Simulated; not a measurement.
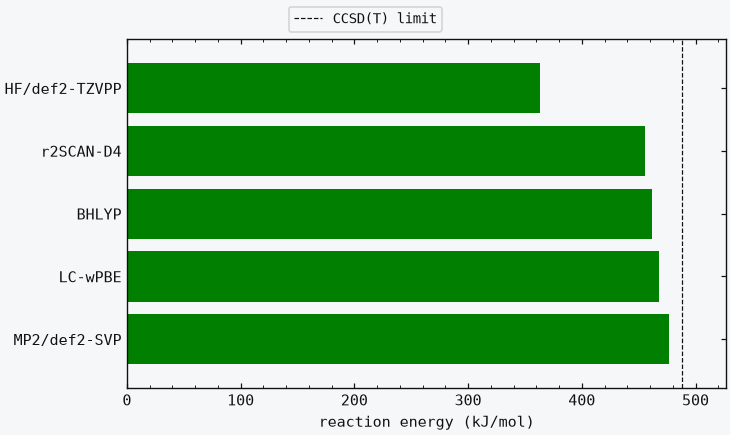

Electronic reaction energy of CH₄F₃NSi (CN[Si](F)(F)F) → H ([H]) [doublet] + CH₃F₃NSi (C[N][Si](F)(F)F) [doublet] (SMILES in brackets) at several levels (functionals in def2-TZVPP unless a basis is named), isolated molecules at PBE0-D4 triple-zeta geometries, minima by their frequencies, no zero-point or thermal terms. The line is frozen-core CCSD(T) at the basis limit (MP2 extrapolated from triple and quadruple zeta, plus CCSD(T) less MP2 in a smaller set). No dispersion term is added to BHLYP and LC-wPBE. The distance of MP2/def2-SVP to the limit includes basis error. The limit lies 10.3 kJ/mol from CCSD(T)/def2-TZVPP, so the line itself is uncertain by a part of that.

### Which level comes closest to the line (CCSD(T) limit), and which misses most?

Closest MP2/def2-SVP (476.4 kJ/mol), against 488.1 kJ/mol; farthest HF/def2-TZVPP (363.0 kJ/mol).

### Give the values.

```csv
level,kJ/mol,less CCSD(T) limit
HF/def2-TZVPP,363.0,−125.1
r2SCAN-D4,455.7,−32.5
BHLYP,462.1,−26.0
LC-wPBE,468.0,−20.1
MP2/def2-SVP,476.4,−11.8
CCSD(T) limit,488.1,0.0
```
